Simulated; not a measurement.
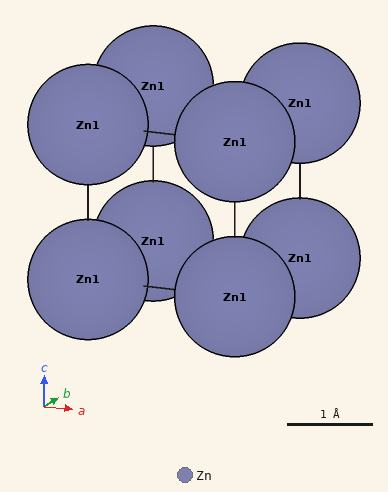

Fig. 1: The input geometry (spheres-only view of the cell of the calculation, seen slightly off an axis; atoms are numbered from 1 in the order of the input). An atom can appear more than once, as a periodic image.

Single-point calculation, with input and output: Zn

System: Zn (Pm-3m, 1 atom in the cell).
Method: DFT, PBEsol, plane waves, norm-conserving potentials, spin-orbit coupling.

Input
```yaml
crystal:
  lattice:
    - [1.8893747966, 0.0, 0.0]
    - [0.0, 1.8893747966, 0.0]
    - [0.0, 0.0, 1.8893747966]
  atoms:
    - { symbol: Zn, position: [0.0, 0.0, 0.0] }
kpoints:
  mp_grid: { grid: [17, 17, 17] }
  band_path:
    path:
      - [0.0, 0.0, 0.0]
      - [0.0, 0.5, 0.0]
      - [0.5, 0.5, 0.0]
      - [0.0, 0.0, 0.0]
      - [0.5, 0.5, 0.5]
      - [0.0, 0.5, 0.0]
      - [0.5, 0.5, 0.5]
      - [0.5, 0.5, 0.0]
    npoints: 8
scf:
  occupations: { method: fermi_dirac, width: 0.05 }
  max_iter: 100
hamiltonian:
  xc: pbesol
  pseudopotentials: { kind: nc }
output:
  forces: true
  stress: true
  eigenvalues: true
  populations: true
magnetization:
  spin_polarized: true
  spin_orbit: true
```

Machine: 1 thread of Arm Neoverse V2, 112 GiB of memory available, shared host.

Command:
```bash
dft run input.yaml --threads 1 --pin off --max-ram 2048MiB --backend cpu --events-out ev --progress --plain --runs-dir out
```

Log
```
Error: 2 input errors — fix all and re-run
  1. inconsistent input (magnetization.spin_orbit, magnetization.noncollinear): true requires noncollinear: true — spin–orbit coupling acts on 2-spinor wavefunctions; set both flags
  2. inconsistent input (magnetization.spin_orbit, hamiltonian.pseudopotentials.kind): true requires a fully-relativistic hamiltonian.pseudopotentials.kind (nc_fr or paw_fr), or kind: all_electron without datasets and paw, which then solves Dirac's equation on LAPW. paw_fr resolves this project's PAW files (source: dft) by j as it reads them
```

Outcome

- outcome: refused by the program
- space group (tolerance 0.01 Å): Pm-3m (221)

This input holds a deliberate fault: spin-orbit coupling on scalar files (`magnetization` and `hamiltonian.pseudopotentials`). The program refused the input: “2 input errors — fix all and re-run 1. inconsistent input (magnetization.spin_orbit, magnetization.noncollinear): true requires noncollinear: true — spin–orbit coupling acts on 2-spinor wavefunctions; set both flags 2 …”

Cost: the run behind this lasted 0.02 s of wall time on one thread of Arm Neoverse V2. The machine was shared, and the program was a development build.
